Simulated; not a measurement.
# Si on the B site in BN: how the atoms around it move

Si on the B site in BN, a crystal with space group F4̄3m: charge state −1, in a supercell of 128 atoms whose total spin moment was set to 2 μB. The atoms were relaxed with r²SCAN.

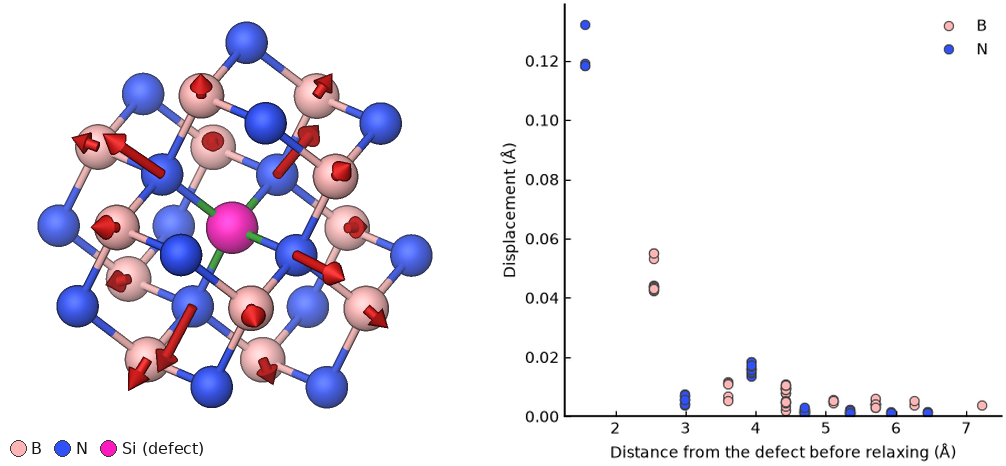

Left: the surroundings of the defect before relaxing, with arrows 11 times as long as the displacements. Right: how far each other atom moves.

The nearest neighbours of the Si atom are four N. Their distance from it grows from 1.56 to 1.68 Å on average. The largest displacement of another atom is 0.13 Å; beyond 5.1 Å, half the shortest distance between a defect and its periodic image, no atom moves by more than 0.01 Å.

Measured cost: 6 min on 8 threads of Arm Neoverse V2, shared host (relaxation of atoms, r2SCAN, spin-polarised, SiB63N64, 128 atoms, charge -1, k-mesh 1×1×1, cutoff 500 eV).
